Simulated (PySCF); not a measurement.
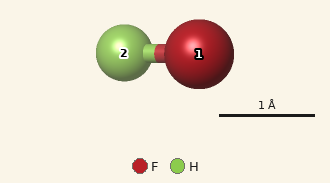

*The structure as given in the input (ball-and-stick view, seen at a tilt; atoms are numbered from 1 in the order of the input).*

**Geometry relaxation, with input and output: HF (charge +1)**

System: HF, charge +1, multiplicity 2.
Method: wB97X/def2-TZVP, UKS (PySCF 2.14.0).

The atoms were displaced at random from an optimised geometry. The geometry is that of the parent species in another charge or spin state. Figures and captions count atoms from 1; the log counts them from 0 in places.

Input (calc.py)
```python
from pyscf import gto, dft, symm
from pyscf.hessian import thermo
from pyscf.geomopt.geometric_solver import kernel as optimise

mol = gto.M(
    atom=[
    ('F', (-0.364720, 0.105996, -0.211082)),
    ('H', (0.405376, -0.147422, 0.211600)),
],
    spin=1,
    verbose=3,
    charge=1,
    basis='def2-tzvp',
    max_memory=1860,
)

myscf = dft.UKS(mol, xc='wb97x')
myscf.grids.level = 4
myscf.conv_tol = 1e-10
myscf = myscf.newton()
converged, mol_eq = optimise(myscf, maxsteps=80)
print('converged:', converged)
print(mol_eq.tostring())

myscf.reset(mol_eq)
mol = mol_eq
myscf.kernel()
e_final = myscf.e_tot
print('E = %.10f Eh' % e_final)
hess = myscf.Hessian().kernel()
modes = thermo.harmonic_analysis(mol, hess)
thermo.dump_normal_mode(mol, modes)
symm.geom.TOLERANCE = 1e-3  # for the symmetry number
th = thermo.thermo(myscf, modes['freq_au'], 298.15, 101325)
thermo.dump_thermo(mol, th)
```

Machine: 1 thread of Intel Xeon (Granite Rapids), 192 GiB of memory available, shared host.

Launched with:
```bash
OMP_NUM_THREADS=1 python calc.py
```

The program's output
```
#|     Arguments passed to driver run_optimizer():      |#
customengine              <pyscf.geomopt.geometric_solver.PySCFEngine object>
maxiter                   80
----------------------------------------------------------
Custom engine selected.
Bonds will be generated from interatomic distances less than 1.20 times sum of covalent radii
6 internal coordinates being used (instead of 6 Cartesians)
Internal coordinate system (atoms numbered from 1):
Distance 1-2
Translation-X 1-2
Translation-Y 1-2
Translation-Z 1-2
Rotation-A 1-2
Rotation-B 1-2
Rotation-C 1-2
<class 'geometric.internal.Distance'> : 1
<class 'geometric.internal.TranslationX'> : 1
<class 'geometric.internal.TranslationY'> : 1
<class 'geometric.internal.TranslationZ'> : 1
<class 'geometric.internal.RotationA'> : 1
<class 'geometric.internal.RotationB'> : 1
<class 'geometric.internal.RotationC'> : 1
> ===== Optimization Info: ====
> Job type: Energy minimization
> Maximum number of optimization cycles: 80
> Initial / maximum trust radius (Angstrom): 0.100 / 0.300
> Convergence Criteria:
> Will converge when all 5 criteria are reached:
>  |Delta-E| < 1.00e-06
>  RMS-Grad  < 3.00e-04
>  Max-Grad  < 4.50e-04
>  RMS-Disp  < 1.20e-03
>  Max-Disp  < 1.80e-03
> === End Optimization Info ===

Geometry optimization cycle 1
Cartesian coordinates (Angstrom)
 Atom        New coordinates             dX        dY        dZ
   F  -0.364720   0.105996  -0.211082    0.000000  0.000000  0.000000
   H   0.405376  -0.147422   0.211600    0.000000  0.000000  0.000000

WARN: Mole.unit (angstrom) is changed to Bohr

WARN: HOMO -0.580684035488956 >= LUMO -0.580684035488956

converged SCF energy = -99.8732608478061  <S^2> = 0.75187215  2S+1 = 2.0018713
--------------- SecondOrderUKS_Scanner gradients ---------------
         x                y                z
0 F     0.0729561985    -0.0240023758     0.0400408193
1 H    -0.0729364737     0.0239849230    -0.0400832045
----------------------------------------------
cycle 1: E = -99.8732608478  dE = -99.8733  norm(grad) = 0.122489
Step    0 : Gradient = 8.661e-02/8.661e-02 (rms/max) Energy = -99.8732608478
Hessian Eigenvalues: 5.00000e-02 5.00000e-02 5.00000e-02 ... 5.00000e-02 5.00000e-02 6.65918e-01

Geometry optimization cycle 2
Cartesian coordinates (Angstrom)
 Atom        New coordinates             dX        dY        dZ
   F  -0.393745   0.115387  -0.227051   -0.029025  0.009391 -0.015969
   H   0.433984  -0.156444   0.228466    0.028608 -0.009022  0.016866
converged SCF energy = -99.8796965600451  <S^2> = 0.75206801  2S+1 = 2.0020669
--------------- SecondOrderUKS_Scanner gradients ---------------
         x                y                z
0 F     0.0151277134    -0.0049636678     0.0083220525
1 H    -0.0151129772     0.0049441575    -0.0083569466
----------------------------------------------
cycle 2: E = -99.87969656  dE = -0.00643571  norm(grad) = 0.0254053
Step    1 : Displace = 3.441e-02/3.441e-02 (rms/max) Trust = 1.000e-01 (=) Grad = 1.796e-02/1.797e-02 (rms/max) E (change) = -99.8796965600 (-6.436e-03) Quality = 1.143
Hessian Eigenvalues: 4.99990e-02 5.00000e-02 5.00000e-02 ... 5.00000e-02 5.00000e-02 5.27808e-01

Geometry optimization cycle 3
Cartesian coordinates (Angstrom)
 Atom        New coordinates             dX        dY        dZ
   F  -0.401370   0.117685  -0.231307   -0.007625  0.002297 -0.004257
   H   0.441215  -0.158220   0.233654    0.007231 -0.001776  0.005189
converged SCF energy = -99.880081903924  <S^2> = 0.75212778  2S+1 = 2.0021267
--------------- SecondOrderUKS_Scanner gradients ---------------
         x                y                z
0 F     0.0041849274    -0.0013676428     0.0023063155
1 H    -0.0041692989     0.0013461798    -0.0023381202
----------------------------------------------
cycle 3: E = -99.8800819039  dE = -0.000385344  norm(grad) = 0.00702604
Step    2 : Displace = 9.006e-03/9.006e-03 (rms/max) Trust = 1.414e-01 (+) Grad = 4.968e-03/4.970e-03 (rms/max) E (change) = -99.8800819039 (-3.853e-04) Quality = 1.260
Hessian Eigenvalues: 4.99771e-02 5.00000e-02 5.00000e-02 ... 5.00000e-02 5.00000e-02 3.81947e-01

Geometry optimization cycle 4
Cartesian coordinates (Angstrom)
 Atom        New coordinates             dX        dY        dZ
   F  -0.404339   0.118459  -0.233022   -0.002969  0.000774 -0.001715
   H   0.443695  -0.158325   0.236374    0.002480 -0.000105  0.002719
converged SCF energy = -99.8801168071453  <S^2> = 0.75215174  2S+1 = 2.0021506
--------------- SecondOrderUKS_Scanner gradients ---------------
         x                y                z
0 F     0.0003699934    -0.0001183541     0.0002019051
1 H    -0.0003553009     0.0000970864    -0.0002328156
----------------------------------------------
cycle 4: E = -99.8801168071  dE = -3.49032e-05  norm(grad) = 0.000617686
Step    3 : Displace = 3.445e-03/3.445e-03 (rms/max) Trust = 2.000e-01 (+) Grad = 4.368e-04/4.378e-04 (rms/max) E (change) = -99.8801168071 (-3.490e-05) Quality = 1.077
Hessian Eigenvalues: 4.97771e-02 5.00000e-02 5.00000e-02 ... 5.00000e-02 5.00000e-02 3.49250e-01

Geometry optimization cycle 5
Cartesian coordinates (Angstrom)
 Atom        New coordinates             dX        dY        dZ
   F  -0.404670   0.118423  -0.233268   -0.000331 -0.000036 -0.000246
   H   0.443669  -0.157774   0.237371   -0.000026  0.000552  0.000998
converged SCF energy = -99.8801170725868  <S^2> = 0.7521541  2S+1 = 2.0021529
--------------- SecondOrderUKS_Scanner gradients ---------------
         x                y                z
0 F     0.0000066247     0.0000002733     0.0000009157
1 H     0.0000077216    -0.0000212927    -0.0000316448
----------------------------------------------
cycle 5: E = -99.8801170726  dE = -2.65441e-07  norm(grad) = 3.94867e-05
```

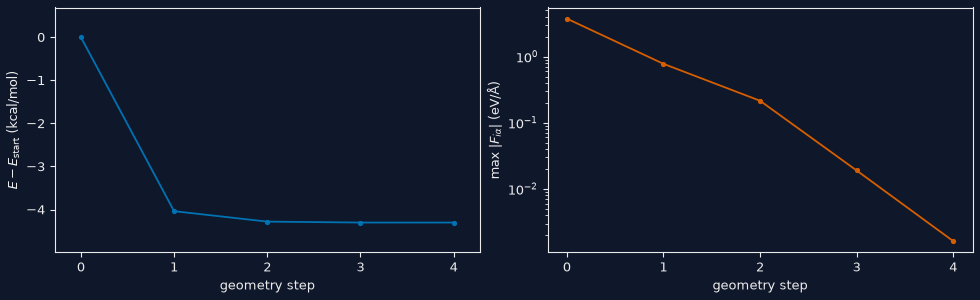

*Progress of the relaxation, step by step (steps are counted from 0).*

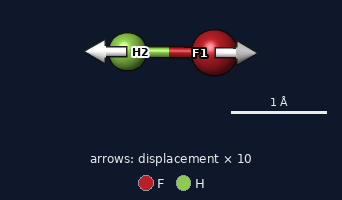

*The starting structure with the displacements as white arrows, magnified 10 times (ball-and-stick view, seen at a tilt). The two geometries are laid on each other by the best rigid fit.*

The largest moves after the best rigid fit, 0.047 Å, are those of F1 and H2. By element the largest moves are F 0.047 Å, H 0.047 Å. Among the contacts that change: F1–H2 0.914 → 1.009 Å. After 4 geometry steps the energy has fallen by 4.30 kcal/mol. The largest force component goes from 3.8 to 0.0016 eV/Å. (Atoms are counted from 1 in the order of the input.)

```
Step    4 : Displace = 3.375e-04/3.375e-04 (rms/max) Trust = 2.828e-01 (+) Grad = 2.792e-05/3.892e-05 (rms/max) E (change) = -99.8801170726 (-2.654e-07) Quality = 0.832
Hessian Eigenvalues: 4.97771e-02 5.00000e-02 5.00000e-02 ... 5.00000e-02 5.00000e-02 3.49250e-01
Converged! =D

converged: True
F          -0.40467017        0.11842340       -0.23326779
H           0.44366915       -0.15777353        0.23737135

WARN: HOMO -0.56812230286432 >= LUMO -0.568122302864322

converged SCF energy = -99.8801161356682  <S^2> = 0.75215409  2S+1 = 2.0021529
E = -99.8801161357 Eh
Mode                                 0
Irrep
Freq [cm^-1]                     3053.0056
Reduced mass [au]                   1.0585
Force const [Dyne/A]                5.8130
Char temp [K]                    4392.5953
Normal mode                   x     y     z
       0   F                 0.04 -0.01  0.02
       1   H                -0.82  0.27 -0.45
temperature 298.1500 [K]
pressure 101325.00 [Pa]
Rotational constants [GHz] inf 518.90622 518.90622
Symmetry number 1
Zero-point energy (ZPE) 0.00696 [Eh]   18261.029 [J/mol]
                           tot       elec      trans        rot        vib
Entropy [J/mol/K]       180.831      5.763    146.112     28.956      0.000
Cv [J/mol/K]             20.787      0.000     12.472      8.314      0.001
Cp [J/mol/K]             29.101      0.000     20.786      8.314      0.001
Internal energy [J/mol]                      3718.434   2478.956  18261.043
Internal energy [Eh]   -99.87080  -99.88012
Enthalpy [J/mol]                             6197.391   2478.956  18261.043
Enthalpy [Eh]          -99.86986
Gibbs free energy [J/mol]                  -37365.800  -6154.220  18261.028
Gibbs free energy [Eh] -99.89039
```

Trajectory as extended XYZ (Å, eV, eV/Å), 5 frames, from step=0 to step=4
```
2
Properties=species:S:1:pos:R:3:forces:R:3 step=0 energy=-2717.68988
F    -0.3647    0.1060   -0.2111   -3.7516   1.2343  -2.0590
H     0.4054   -0.1474    0.2116    3.7505  -1.2334   2.0612
2
Properties=species:S:1:pos:R:3:forces:R:3 step=1 energy=-2717.86500
F    -0.3937    0.1154   -0.2271   -0.7779   0.2552  -0.4279
H     0.4340   -0.1564    0.2285    0.7771  -0.2542   0.4297
2
Properties=species:S:1:pos:R:3:forces:R:3 step=2 energy=-2717.87549
F    -0.4014    0.1177   -0.2313   -0.2152   0.0703  -0.1186
H     0.4412   -0.1582    0.2337    0.2144  -0.0692   0.1202
2
Properties=species:S:1:pos:R:3:forces:R:3 step=3 energy=-2717.87644
F    -0.4043    0.1185   -0.2330   -0.0190   0.0061  -0.0104
H     0.4437   -0.1583    0.2364    0.0183  -0.0050   0.0120
2
Properties=species:S:1:pos:R:3:forces:R:3 step=4 energy=-2717.87644
F    -0.4047    0.1184   -0.2333   -0.0003   0.0000   0.0000
H     0.4437   -0.1578    0.2374   -0.0004   0.0011   0.0016
```

Results in brief

- outcome: converged
- total energy: −99.880116 hartree
- basis functions: 37
- ⟨S²⟩: 0.752
- zero-point energy: 0.006955 hartree
- wavenumbers, lowest and highest: 3053 cm⁻¹
- wall time: 32 s
- peak memory: 0.53 GiB
